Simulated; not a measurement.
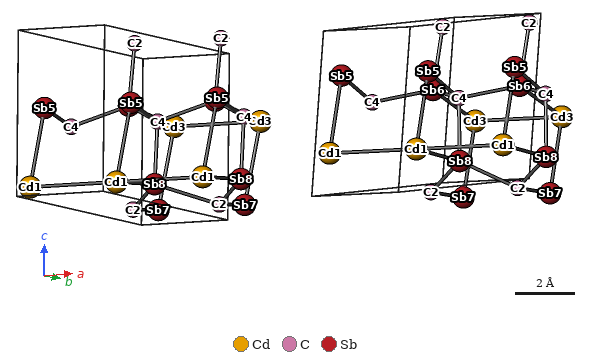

Two geometries of solid CdSb$_{2}$C (a generated structure, set up in P1), drawn at one scale. One is the start of a relaxation, the other its converged end. The picture is a ball-and-stick view of the cell of the calculation, repeated 2 × 1 × 1 with one cell outlined, seen from a free direction.

Theory: DFT, PBEsol, plane waves, PAW. (plane-wave cutoff 420 eV; k-point mesh 6 × 2 × 4; occupations fermi dirac; smearing width 0.05 eV; no spin polarisation; cell and atoms relaxed; force threshold 0.01 eV/Å; at most 120 steps)

Which of the two is the end point?

Answer. The right one is the relaxed one. Case: shaken. The largest move relative to the cell is that of Cd3, 1.17 Å roughly along −c. Largest moves by element: Cd 1.17 Å, Sb 0.86 Å, C 0.26 Å. The drawn cell changes as follows: a 3.280 → 3.261 Å (−0.6 %), b 9.626 → 9.838 Å (+2.2 %), c 5.693 → 5.818 Å (+2.2 %), α 89.7° → 72.7°, β 89.4° → 90.0°, γ 90.3° → 88.2°; the volume changes by −0.9 %. Near-neighbour distances that change, for instance: Cd1–Sb7 3.153 → 4.550 Å, Cd1–Sb7 (another image) 3.280 → 4.460 Å, Cd3–Sb5 3.394 → 4.487 Å, Cd1–Cd3 3.764 → 2.817 Å. New bonds form, among them: Cd1–Cd3 (3.72 → 2.82 Å), Cd1–Cd3 (3.76 → 2.82 Å). Among the angles between lasting bonds that change: Sb7–C2–Sb8 132.6° → 117.3°, Sb5–Cd1–Sb5 138.8° → 151.5°, Cd1–Sb5–Cd1 138.8° → 151.5°. The space group stays P1 (No. 1). The energy falls by 116 meV per atom in 19 accepted moves (22 points after the start). Largest force component: 1.5 eV/Å at the start, 0.0053 eV/Å at the end. The pressure goes from −0.33 to 0.00 GPa. The line search rejected the trial step at point 9 of the run. The SCF was repeated twice at an unchanged geometry on a basis and grid sized afresh for the cell, which shifted the energy by 3.8 meV per atom at most. The run took 91 s on 4 threads of Intel(R) Xeon(R) Platinum 8488C (Sapphire Rapids), on a shared host, peak memory 0.73 GiB.
